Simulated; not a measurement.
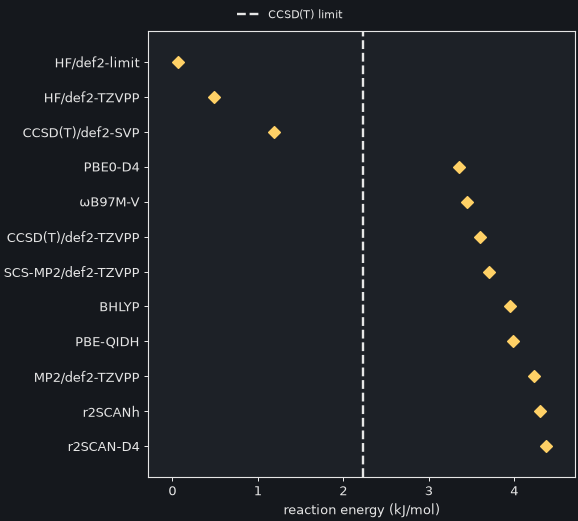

Electronic reaction energy of CH₄BClO (COBCl) + SiH₄O (O[SiH3]) → BSiH₄OCl ([SiH3]OBCl) + CH₄O (CO) (SMILES in brackets) at several levels (functionals in def2-TZVPP unless a basis is named), isolated molecules at PBE0-D4 triple-zeta geometries, minima by their frequencies, no zero-point or thermal terms. The line is frozen-core CCSD(T) at the basis limit (MP2 extrapolated from triple and quadruple zeta, plus CCSD(T) less MP2 in a smaller set). PBE-QIDH holds a correlation term that converges slowly with the basis, so part of the distance to the limit is basis error. No dispersion term is added to BHLYP, PBE-QIDH and r2SCANh. The distance of CCSD(T)/def2-SVP, CCSD(T)/def2-TZVPP, SCS-MP2/def2-TZVPP and MP2/def2-TZVPP to the limit includes basis error.

Q: What range do the values span, the line included?

A: From 0.1 kJ/mol (HF/def2-limit) to 4.4 kJ/mol (r2SCAN-D4).

Q: Which level comes closest to the line (CCSD(T) limit), and which misses most?

A: Closest CCSD(T)/def2-SVP (1.2 kJ/mol), against 2.2 kJ/mol; farthest HF/def2-limit (0.1 kJ/mol).

Note: one conformer of each flexible molecule.
